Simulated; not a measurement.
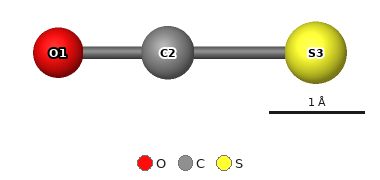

Figure 1. The input geometry (ball-and-stick view, seen on its broad side; atoms are numbered from 1 in the order of the input). Bond lengths as drawn: C–O 1.15 Å and C–S 1.56 Å.

Geometry relaxation, with input and output: COS (charge −1)

- system: COS, charge −1, multiplicity 2
- method: wB97X-V/def2-SVP, UKS

The geometry comes from this level: PBE0-D4/def2-TZVP. Figures and captions count atoms from 1; the log counts them from 0 in places.

### The program's output
```
The last accepted step is kept in runs//last_step.txt (removed where the run ends without a failure and the disk answers)
Functional definition: wB97X-V
  name "wB97X-V"
  parameter omega = 0.3/bohr
  parameter cx = 0.167
  parameter cx1 = 0.603
  parameter cx2 = 1.194
  parameter css0 = 0.556
  parameter css1 = -0.257
  parameter cos0 = 1.219
  parameter cos1 = -1.850
  parameter b = 6.0
  parameter c = 0.01
  exchange = spin_sum(e_x_unif_sr(omega)*poly(b97_u_x, 1 - cx, cx1, cx2)) + cx*exact_x_sr(omega) + exact_x_lr(omega)
  correlation = spin_sum(e_c_pw_same_spin*poly(b97_u_same, css0, css1))
      + integral(e_c_pw_opposite_spin*poly(b97_u_opposite, cos0, cos1)) + vv10(b, c)
475 factors; integrals over basis functions are off by at most 1.4e-4 eV
127 factors; integrals over basis functions are off by at most 1.3e-6 eV
mean field evaluation 1: about -13908.1428 eV, gradient 1.3e1 eV
mean field evaluation 2: about -13908.4803 eV, gradient 1.1e1 eV
mean field evaluation 4: about -13908.9825 eV, gradient 9.0e-1 eV
mean field evaluation 8: about -13909.0017 eV, gradient 2.3e-2 eV
mean field evaluation 16: about -13909.0017 eV, gradient 2.2e-5 eV
mean field evaluation 32: about -13908.9706 eV, gradient 2.2e0 eV
mean field -13909.00174487 eV, -511.1463862639 hartree, gradient 1.8e-7 eV, S^2 0.753806; 1 other end points of the search recorded, 0 dependent functions left out
the calculation of the forces begins
reference -13909.00174425 eV, -511.1463862411 hartree; 16, 15 occupied and 30, 31 virtual orbitals, 475 factors
relax step   1: F+E_penalty+E_count = -13909.00174487 eV  Δ(F+E_penalty+E_count) = +0.000e0 eV  max|allowed force component| = 6.112e0 eV/Å  Δτ_max = 0.0000 Å  (187 SCF iters, accepted)
these checks for a lower state are left out or cut short: starts, cluster_reference, orbital_swaps, neighbouring_geometries, increment
475 factors; integrals over basis functions are off by at most 2.5e-4 eV
127 factors; integrals over basis functions are off by at most 1.4e-6 eV
mean field -13909.45625510 eV, -511.1630892067 hartree, gradient 4.4e-6 eV, S^2 0.754327; 0 other end points of the search recorded, 0 dependent functions left out
[... from here on the field's lines of each further geometry are left out, up to the last ...]
relax step   2: F+E_penalty+E_count = -13909.45625510 eV  Δ(F+E_penalty+E_count) = -4.545e-1 eV  max|allowed force component| = 1.360e0 eV/Å  Δτ_max = 0.0633 Å  (119 SCF iters, accepted)
relax step   3: F+E_penalty+E_count = -13909.49913698 eV  Δ(F+E_penalty+E_count) = -4.288e-2 eV  max|allowed force component| = 4.128e-1 eV/Å  Δτ_max = 0.0254 Å  (118 SCF iters, accepted)
relax step   4: F+E_penalty+E_count = -13909.50289799 eV  Δ(F+E_penalty+E_count) = -3.761e-3 eV  max|allowed force component| = 3.635e-2 eV/Å  Δτ_max = 0.0089 Å  (122 SCF iters, accepted)
relax step   5: F+E_penalty+E_count = -13909.50299771 eV  Δ(F+E_penalty+E_count) = -9.972e-5 eV  max|allowed force component| = 9.996e-2 eV/Å  Δτ_max = 0.0019 Å  (69 SCF iters, accepted)
relax step   6: F+E_penalty+E_count = -13909.51444773 eV  Δ(F+E_penalty+E_count) = -1.145e-2 eV  max|allowed force component| = 7.260e-1 eV/Å  Δτ_max = 0.0174 Å  (62 SCF iters, accepted)
relax step   7: F+E_penalty+E_count = -13909.99595748 eV  Δ(F+E_penalty+E_count) = -4.815e-1 eV  max|allowed force component| = 2.193e0 eV/Å  Δτ_max = 0.1290 Å  (46 SCF iters, accepted)
relax step   8: F+E_penalty+E_count = -13910.40563247 eV  Δ(F+E_penalty+E_count) = -4.097e-1 eV  max|allowed force component| = 3.411e0 eV/Å  Δτ_max = 0.1751 Å  (41 SCF iters, accepted)
relax step   9: F+E_penalty+E_count = -13910.60722028 eV  Δ(F+E_penalty+E_count) = -2.016e-1 eV  max|allowed force component| = 4.725e-1 eV/Å  Δτ_max = 0.0607 Å  (39 SCF iters, accepted)
relax step  10: F+E_penalty+E_count = -13910.61825959 eV  Δ(F+E_penalty+E_count) = -1.104e-2 eV  max|allowed force component| = 2.483e-1 eV/Å  Δτ_max = 0.0316 Å  (38 SCF iters, accepted)
relax step  11: F+E_penalty+E_count = -13910.61899942 eV  Δ(F+E_penalty+E_count) = -7.398e-4 eV  max|allowed force component| = 2.028e-2 eV/Å  Δτ_max = 0.0059 Å  (38 SCF iters, accepted)
relax step  12: F+E_penalty+E_count = -13910.61899906 eV  Δ(F+E_penalty+E_count) = +3.554e-7 eV  max|allowed force component| = 2.373e-2 eV/Å  Δτ_max = 0.0004 Å  (29 SCF iters, rejected (line search))
the calculation of the forces begins
reference -13910.61900281 eV, -511.2058193970 hartree; 16, 15 occupied and 30, 31 virtual orbitals, 475 factors
relax step  13: F+E_penalty+E_count = -13910.61900346 eV  Δ(F+E_penalty+E_count) = -4.042e-6 eV  max|allowed force component| = 9.182e-4 eV/Å  Δτ_max = 0.0002 Å  (28 SCF iters, accepted)
475 factors; integrals over basis functions are off by at most 3.2e-4 eV
127 factors; integrals over basis functions are off by at most 9.9e-7 eV
mean field evaluation 160: about -13910.6190 eV, gradient 2.9e-4 eV
```

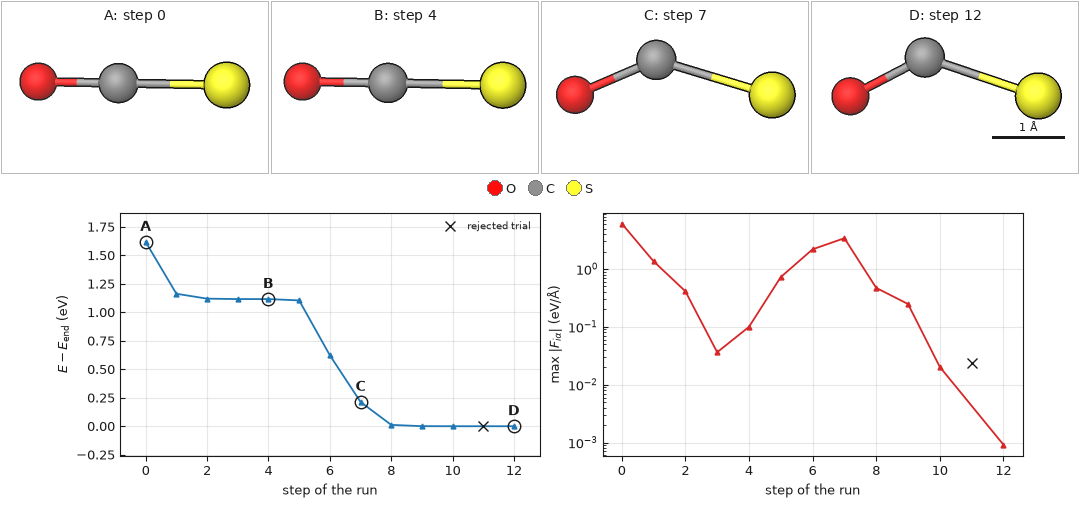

Figure 2. Frames of the relaxation (ball-and-stick view, seen at a tilt) above the curves, on which the letters mark them (the first geometry is step 0 here and step 1 in the log).

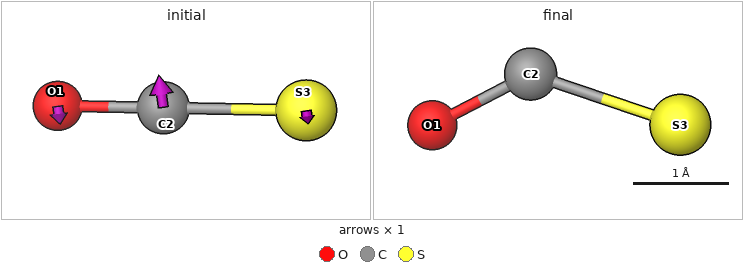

Figure 3. Before (left) and after (right) the relaxation, at one scale (ball-and-stick view, seen at a tilt). The pink arrows give the displacements, at true length. C2 moves most after the best rigid fit: 0.36 Å. Largest moves by element: C 0.36 Å, O 0.21 Å, S 0.15 Å. Among the contacts that change: C2–S3 1.558 → 1.707 Å, O1–C2 1.152 → 1.212 Å. Among the angles that change: O1–C2–S3 180.0° → 135.2°. Over 12 geometry steps the energy falls by 1.617 eV. Largest force component: 6.1 eV/Å at the start, 0.00092 eV/Å at the end. The line search rejected the trial step at point 11 (counted from 0) and went back. (Atoms are counted from 1 in the order of the input.)

```
mean field -13910.61900346 eV, -511.2058194209 hartree, gradient 2.4e-5 eV, S^2 0.755364; 1 other end points of the search recorded, 0 dependent functions left out
the calculation of the forces begins
reference -13910.61900281 eV, -511.2058193970 hartree; 16, 15 occupied and 30, 31 virtual orbitals, 475 factors
Total energy: -13910.61900281 eV, -511.2058193970 hartree
Atom 0 at     0.810024     0.838401     0.519576 Å, force     0.000408     0.000884     0.000277 eV/Å
Atom 1 at     0.298145    -0.204089     0.173676 Å, force    -0.000457    -0.000918    -0.000308 eV/Å
Atom 2 at    -1.108159    -0.634311    -0.693252 Å, force     0.000049     0.000035     0.000031 eV/Å
Dipole moment:    -0.009156     0.031643    -0.004465 e Å
```

### Trajectory as extended XYZ (Å, eV, eV/Å), 13 frames, from step=1 to step=13
```
3
Properties=species:S:1:pos:R:3:forces:R:3 step=1 energy=-13909.00174
O     0.9220    0.6844    0.5821    6.1125   4.5377   3.8595
C     0.0967    0.0718    0.0611   -2.8937  -2.1486  -1.8272
S    -1.0187   -0.7562   -0.6432   -3.2187  -2.3891  -2.0323
3
Properties=species:S:1:pos:R:3:forces:R:3 step=2 energy=-13909.45625
O     0.9673    0.7181    0.6108    0.4971   0.3694   0.3139
C     0.0901    0.0669    0.0569    0.8632   0.6401   0.5450
S    -1.0574   -0.7849   -0.6677   -1.3603  -1.0095  -0.8589
3
Properties=species:S:1:pos:R:3:forces:R:3 step=3 energy=-13909.49914
O     0.9791    0.7268    0.6182   -0.0514  -0.0375  -0.0324
C     0.0965    0.0716    0.0609    0.4128   0.3052   0.2606
S    -1.0756   -0.7985   -0.6792   -0.3614  -0.2678  -0.2282
3
Properties=species:S:1:pos:R:3:forces:R:3 step=4 energy=-13909.50290
O     0.9818    0.7288    0.6199   -0.0161  -0.0099  -0.0101
C     0.1003    0.0743    0.0633    0.0363   0.0234   0.0228
S    -1.0820   -0.8032   -0.6832   -0.0203  -0.0135  -0.0128
3
Properties=species:S:1:pos:R:3:forces:R:3 step=5 energy=-13909.50300
O     0.9810    0.7295    0.6195    0.0214   0.0694   0.0153
C     0.1016    0.0732    0.0641   -0.0091  -0.1000  -0.0089
S    -1.0826   -0.8027   -0.6836   -0.0123   0.0306  -0.0064
3
Properties=species:S:1:pos:R:3:forces:R:3 step=6 energy=-13909.51445
O     0.9750    0.7369    0.6161   -0.1101   0.4749  -0.0504
C     0.1097    0.0585    0.0685    0.3277  -0.7260   0.1737
S    -1.0847   -0.7954   -0.6845   -0.2176   0.2510  -0.1233
3
Properties=species:S:1:pos:R:3:forces:R:3 step=7 energy=-13909.99596
O     0.9331    0.7938    0.5926   -1.6126   0.7024  -0.9532
C     0.1755   -0.0463    0.1047    2.1932  -1.8548   1.2655
S    -1.1086   -0.7475   -0.6974   -0.5806   1.1524  -0.3123
3
Properties=species:S:1:pos:R:3:forces:R:3 step=8 energy=-13910.40563
O     0.8714    0.8669    0.5577   -2.5424  -3.4109  -1.6575
C     0.2679   -0.1859    0.1560    1.7207   2.6822   1.1346
S    -1.1393   -0.6810   -0.7137    0.8217   0.7287   0.5229
3
Properties=species:S:1:pos:R:3:forces:R:3 step=9 energy=-13910.60722
O     0.8274    0.8355    0.5300   -0.3369  -0.0458  -0.2057
C     0.2811   -0.1869    0.1639    0.4725  -0.1390   0.2816
S    -1.1085   -0.6486   -0.6940   -0.1356   0.1848  -0.0759
3
Properties=species:S:1:pos:R:3:forces:R:3 step=10 energy=-13910.61826
O     0.8072    0.8401    0.5179   -0.0316  -0.2043  -0.0261
C     0.3008   -0.2089    0.1751    0.0118   0.2483   0.0157
S    -1.1080   -0.6312   -0.6931    0.0198  -0.0440   0.0105
3
Properties=species:S:1:pos:R:3:forces:R:3 step=11 energy=-13910.61900
O     0.8100    0.8382    0.5195    0.0093   0.0203   0.0063
C     0.2981   -0.2040    0.1736   -0.0028  -0.0188  -0.0023
S    -1.1080   -0.6343   -0.6932   -0.0065  -0.0015  -0.0040
3
Properties=species:S:1:pos:R:3:forces:R:3 step=12 energy=-13910.61900 accepted=F
O     0.8100    0.8386    0.5196   -0.0092  -0.0228  -0.0063
C     0.2982   -0.2043    0.1737    0.0074   0.0237   0.0053
S    -1.1082   -0.6343   -0.6933    0.0018  -0.0009   0.0011
3
Properties=species:S:1:pos:R:3:forces:R:3 step=13 energy=-13910.61900
O     0.8100    0.8384    0.5196    0.0004   0.0009   0.0003
C     0.2981   -0.2041    0.1737   -0.0005  -0.0009  -0.0003
S    -1.1082   -0.6343   -0.6933    0.0000   0.0000   0.0000
```

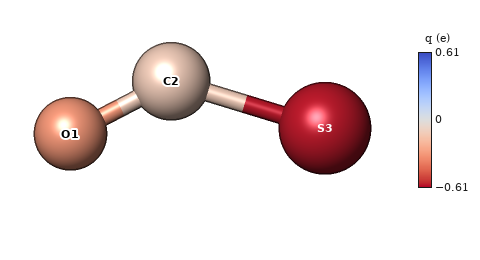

Figure 4. Mulliken charges, as the colour of each atom (ball-and-stick view, seen on its broad side; atoms are numbered from 1 in the order of the input). By element: O −0.31, C −0.11 and S −0.58 e.

The run was set up as follows.

### Input
```yaml
crystal:
  periodic: [false, false, false]
  atoms:
    - {symbol: O, position_ang: [0.921990, 0.684410, 0.582150]}
    - {symbol: C, position_ang: [0.096740, 0.071800, 0.061080]}
    - {symbol: S, position_ang: [-1.018720, -0.756210, -0.643230]}
basis:
  gaussian: {orbitals: def2-SVP}
total_charge: -1
magnetization: {spin_polarized: true, initial_magnetization: 1}
hamiltonian: {xc: {name: wB97X-V}}
relax: {}
```

Launched with:
```bash
dft run job.yaml --threads 1 --pin off --max-ram 3480MiB --events-out events.jsonl --progress --plain --runs-dir runs
```

### Key numbers

| quantity | value |
| --- | --- |
| outcome | converged |
| total energy | −511.205819 hartree |
| basis functions | 46 |
| largest force | 0.001 eV/Å |
| ⟨S²⟩ | 0.755 |
| SCF solution under orbital rotations | stable |
| hardware | 1 thread of Arm Neoverse V2, 24 GiB of memory available, shared host |
| wall time | 2.5 min |
| peak memory | 0.19 GiB |
